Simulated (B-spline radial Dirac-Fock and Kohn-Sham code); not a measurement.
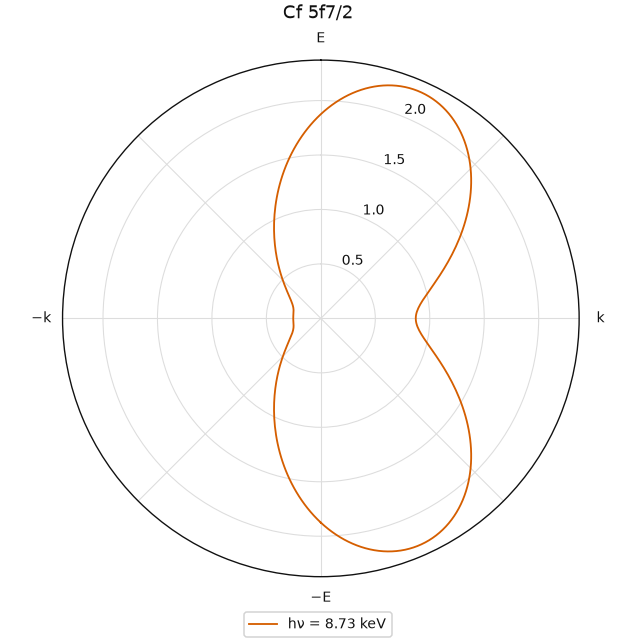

Angular distribution of photoelectrons from O7 (5f7/2) in the plane of the polarisation E (up) and the photon direction k (right), relative to an isotropic one. Species: the californium atom. Computed with a B-spline radial code: a Dirac–Hartree–Slater potential; 1 + βP₂(cos θ) + (δ + γ cos²θ) sin θ cos φ with E1 and E1–E2 terms. Open shells are averaged over j.

Question: Is the pattern at 8.73 keV symmetric between forward and backward?

Answer: No: 45° forward of E it is 3.9 times the value 45° backward, from the non-dipole terms.

Question: What are β, γ and δ at 8.73 keV?

Answer: β = 0.875, γ = 1.435, δ = 0.309.
